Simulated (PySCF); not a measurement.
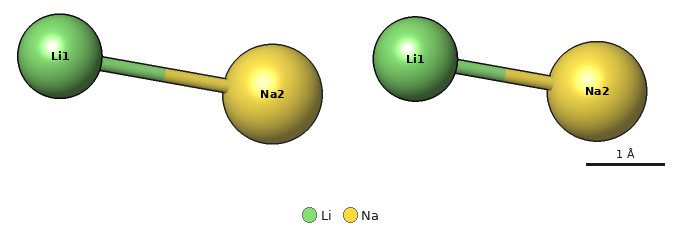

Two geometries of NaLi, drawn at one scale. One is the start of a relaxation, the other its converged end. A ball-and-stick model, seen from a free direction.

Method: PBE0-D3(BJ)/def2-SVP geometry optimisation, gas phase (PySCF 2.14.0, density-fitted response routines). 

Which one is relaxed?

Answer. The left one is the relaxed one. The start comes from GFN2-xTB. Over 5 geometry steps the energy falls by 3.36 kcal/mol. The largest moves after the best rigid fit, 0.22 Å, are those of Li1 and Na2. Largest moves by element: Li 0.22 Å, Na 0.22 Å. Some distances before and after: Li1–Na2 2.541 → 2.975 Å. The run took 1 s on 1 thread of Arm Neoverse V2, with other jobs on the host.
